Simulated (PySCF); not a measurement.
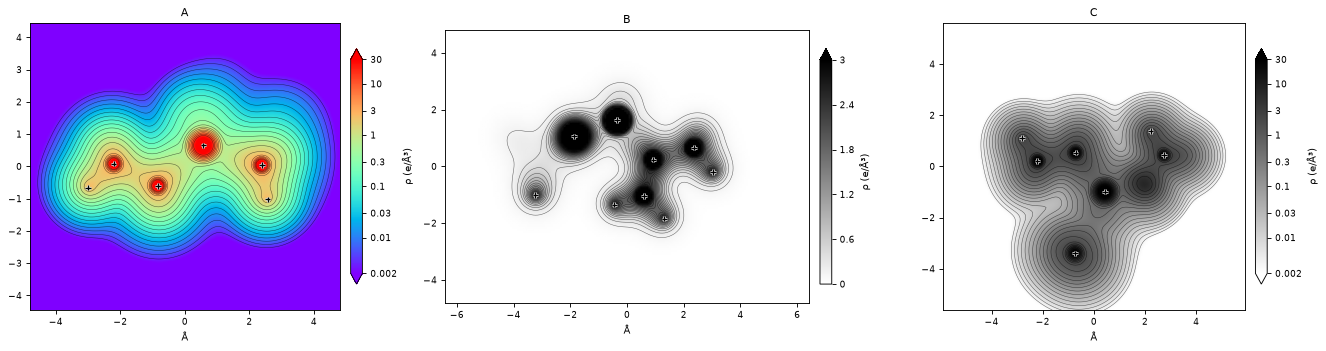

The total electron density of 3 systems, each on a plane through atoms (crosses mark nuclei in the plane).

Theory: PBE0/pcSseg-1, SCF density, gas phase, non-relativistic in PySCF 2.14.0.

System 1: C₅H₁₂OSSi, the plane of atoms C1, C2 and Si3. Geometry: GFN2-xTB.

```xyz
20

C     2.4188   -0.2051    0.2267
C     1.2361    0.7425    0.0359
Si   -0.4223   -0.1312   -0.3100
O    -1.6174    0.8586   -0.7874
C    -1.9051    2.1643   -0.3780
C    -0.3670   -1.5988   -1.5205
S    -0.4560   -2.8200   -0.1548
C    -0.8530   -1.4537    1.0093
H     2.2405   -0.8823    1.0576
H     2.5764   -0.8034   -0.6666
H     3.3303    0.3540    0.4290
H     1.4557    1.4218   -0.7906
H     1.1355    1.3664    0.9272
H    -1.0023    2.7770   -0.3748
H    -2.3369    2.1646    0.6245
H    -2.6252    2.5821   -1.0813
H    -1.2242   -1.7188   -2.1766
H     0.5423   -1.7488   -2.0927
H    -1.8979   -1.5254    1.3029
H    -0.2336   -1.5332    1.8979
```

System 2: C₄H₉FSSi (SMILES CC[Si]1(F)CSC1), the plane of atoms C2, Si3 and C5. Geometry: GFN2-xTB.

```yaml
atoms:
  - { symbol: C, position_ang: [2.3675, -0.2455, 0.3536] }
  - { symbol: C, position_ang: [1.2171, 0.6772, -0.0425] }
  - { symbol: Si, position_ang: [-0.4450, 0.0617, 0.6191] }
  - { symbol: F, position_ang: [-0.2813, -0.2571, 2.2031] }
  - { symbol: C, position_ang: [-2.0267, 1.0767, 0.3097] }
  - { symbol: S, position_ang: [-2.8294, -0.2938, -0.6213] }
  - { symbol: C, position_ang: [-1.3730, -1.3611, -0.2474] }
  - { symbol: H, position_ang: [2.4242, -0.3366, 1.4346] }
  - { symbol: H, position_ang: [2.2282, -1.2398, -0.0631] }
  - { symbol: H, position_ang: [3.3147, 0.1487, -0.0085] }
  - { symbol: H, position_ang: [1.1898, 0.7756, -1.1278] }
  - { symbol: H, position_ang: [1.4109, 1.6745, 0.3553] }
  - { symbol: H, position_ang: [-1.9544, 1.9595, -0.3177] }
  - { symbol: H, position_ang: [-2.6145, 1.3168, 1.1912] }
  - { symbol: H, position_ang: [-0.9594, -1.7580, -1.1698] }
  - { symbol: H, position_ang: [-1.6764, -2.1896, 0.3876] }
```

System 3: C₃H₁₂O₂Si₃ (SMILES C=C(C)[SiH2]O[SiH2]O[SiH3]), the plane of atoms C2, C3 and H11. Geometry: GFN2-xTB.

```xyz
20

C    -1.0400   -1.5067   -0.5919
C    -1.5617   -0.2987   -0.4207
C    -2.6947    0.1882   -1.2758
Si   -0.9462    0.8999    0.9020
O     0.3094    0.2854    1.7246
Si    1.8165   -0.2937    1.7665
O     2.5494   -0.1186    0.3364
Si    2.5633    0.3728   -1.2064
H    -0.2232   -1.8576    0.0181
H    -1.4017   -2.1969   -1.3416
H    -3.0195   -0.5742   -1.9817
H    -2.3857    1.0713   -1.8335
H    -3.5380    0.4784   -0.6512
H    -1.9421    1.1013    1.9567
H    -0.5321    2.1637    0.2821
H     2.5447    0.5260    2.7225
H     1.7379   -1.7245    2.0217
H     1.6169   -0.4423   -1.9678
H     3.9496    0.1491   -1.6115
H     2.1921    1.7879   -1.2610
```

Question: Match each panel to its system.

Answer: Panel A is system 2, C₄H₉FSSi: the plane holds C, Si and H. C–C (1.53 Å): the density is about 1.6 e/Å³ at the midpoint. Panel B is system 3, C₃H₁₂O₂Si₃: the plane holds C, Si, O and H. C–C (1.33 Å): ρ at the midpoint is about 2.3 e/Å³. Panel C is system 1, C₅H₁₂OSSi: the plane holds C, Si, S and H. C–C (1.53 Å): ρ is about 1.6 e/Å³ halfway.

Run times: 3 timed runs behind this (PBE0/pcSseg-1 NMR shielding; inputs of 16 to 20 atoms) needed 58 to 98 s of wall time each, on one thread of Arm Neoverse N1. The hosts were shared with other jobs, which can slow a run.
